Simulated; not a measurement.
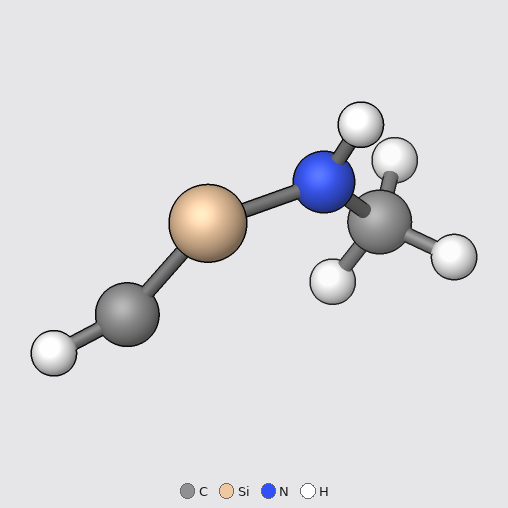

A ball-and-stick model of a molecule. Every bond is drawn as one stick, whatever its order.

The computed structure is the end point of a PBE0-D4/def2-TZVP optimisation. No frequency run is at hand to confirm it as a minimum.

Describe the molecule.

Formula C2H5NSi. Coordination: 1 C bent; 1 Si bent; 1 C tetrahedral; 1 N trigonal planar.

More results for the same structure follow; atom numbers are the same in all pictures, views and colours differ.

Geometry

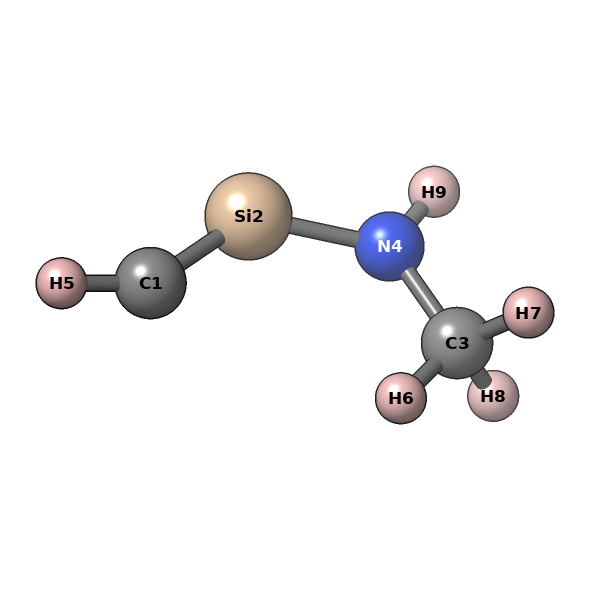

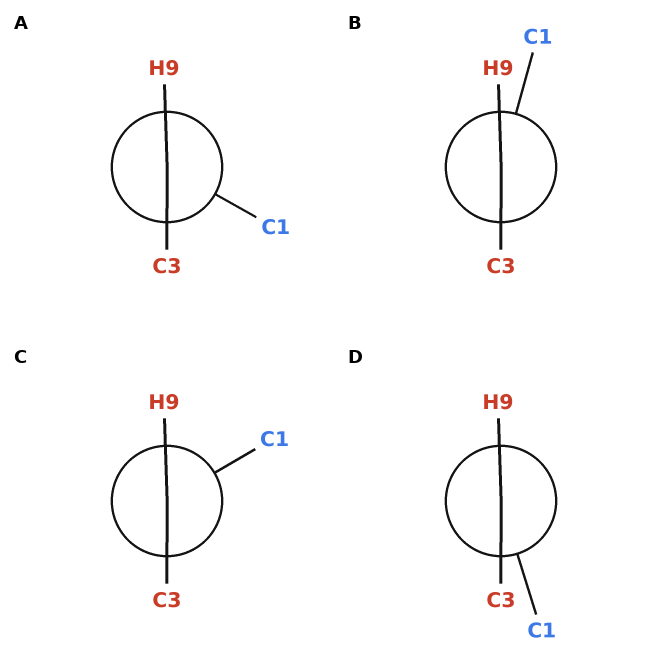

Distant atoms are faded towards the background colour. Bonds that would overlap in a projection are set slightly apart. No frequency run is at hand to confirm it as a minimum.

Question: Which Newman projection shows the view along N4–Si2, with N4 in front?

Answer: D. The torsion angle C3–N4–Si2–C1 is −1°, synperiplanar (eclipsed).

Electronic properties

No frequency run is at hand to confirm it as a minimum. Method: RHF-CCSD(T), frozen core/def2-TZVPP.

Question: What is the T1 diagnostic?

Answer: 0.034.

Dipole moment

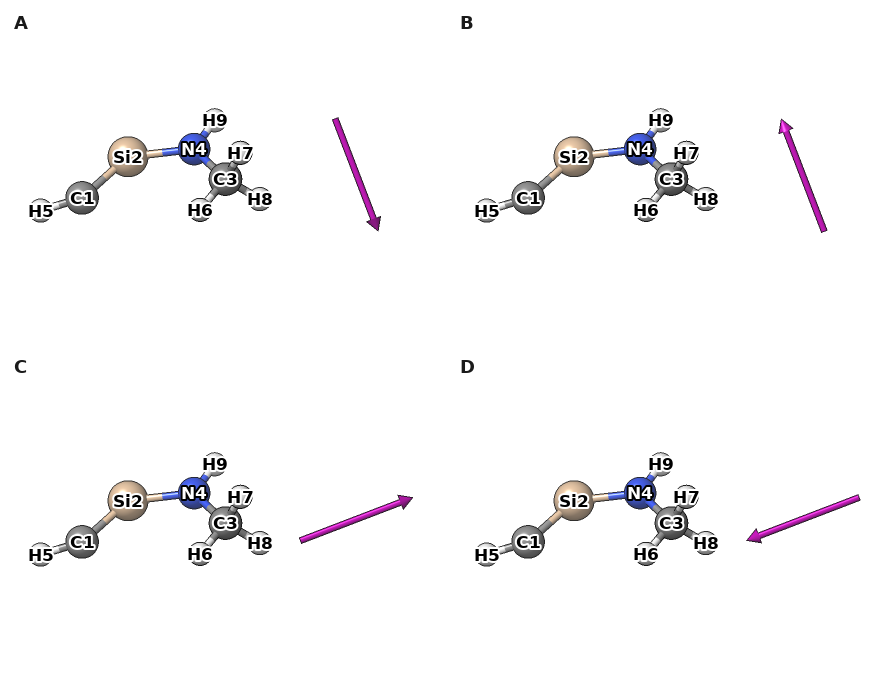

The same molecule four times, each with an arrow. No frequency run is at hand to confirm it as a minimum. Properties computed with RKS PBE0-D4/def2-TZVP.

Question: Which arrow points along the dipole moment, from the negative to the positive end?

Answer: C. The dipole moment is 3.11 D; it points from the side of H5 to the side of H7, H8 (the outermost atoms at the two ends).

Charges

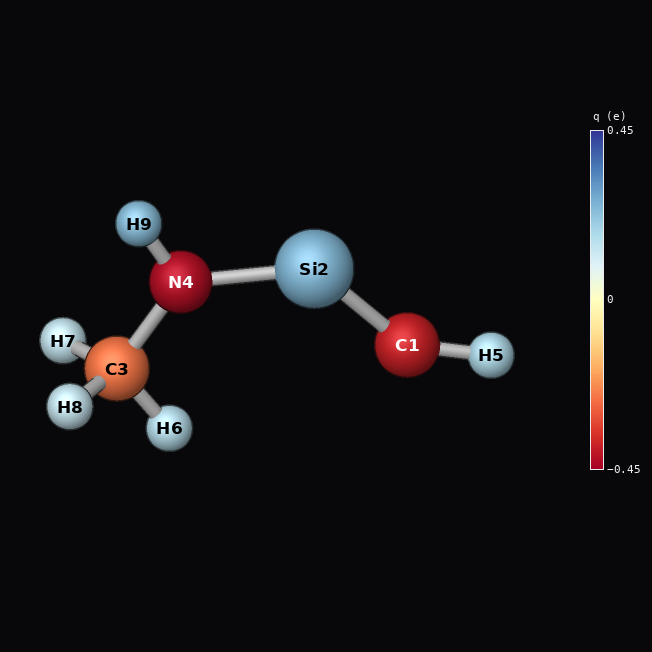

Atoms are coloured by their Mulliken charges. No frequency run is at hand to confirm it as a minimum. Level of theory: RKS PBE0-D4/def2-TZVP.

List the Mulliken charges.

| atom | value (e) |
| --- | --- |
| C1 | −0.38 |
| Si2 | 0.24 |
| C3 | −0.25 |
| N4 | −0.42 |
| H5 | 0.17 |
| H6 | 0.16 |
| H7 | 0.13 |
| H8 | 0.13 |
| H9 | 0.23 |

Mulliken values depend strongly on the basis set and can even reverse the polarity of a bond.

Wall time of the runs with 9 atoms in the input: PBE0-D4/def2-TZVP, 44 s; CCSD(T)/def2-TZVPP, 58 s. They ran on 2 threads of Arm Neoverse V2. Launch command: `dft run in.yaml --threads 2 --pin off --events-out ev --progress --plain --max-ram 4352MiB`. Each time covers all that its run computed. The hosts were shared, so the times are rough. The program was a development build.
